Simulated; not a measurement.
# Band structure of GaN

A single layer of GaN with a hexagonal cell, flat, with a = 3.179 Å in the plane. The bands below were calculated with the PBEsol functional (a plane-wave cutoff of 420 eV and 9 × 9 × 1 k-points). Dots are the computed points. Zero is the top of the valence band.

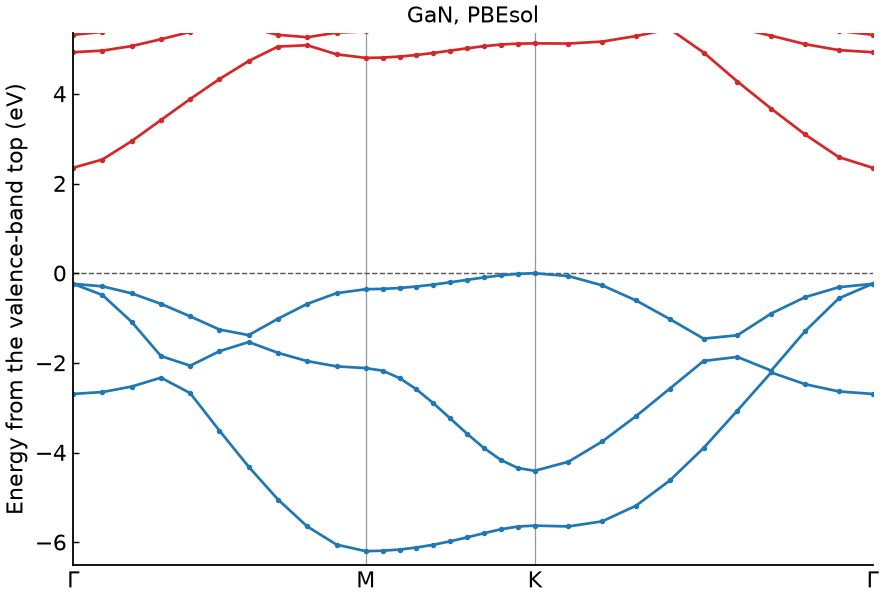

**Where on the path does the valence band peak?** At K.

**Where is the bottom of the conduction band?** At Γ.

**Is the gap on this path direct, and how large is it?** Indirect, 2.35 eV; the smallest vertical gap is 2.59 eV.

PBEsol as a rule gives too small a gap, so the measured one is probably larger.

The run (SCF and bands, PBEsol, GaN, 2 atoms, k-mesh 9×9×1, cutoff 420 eV) took 1.1 s on 8 threads of Arm Neoverse V2, shared host.
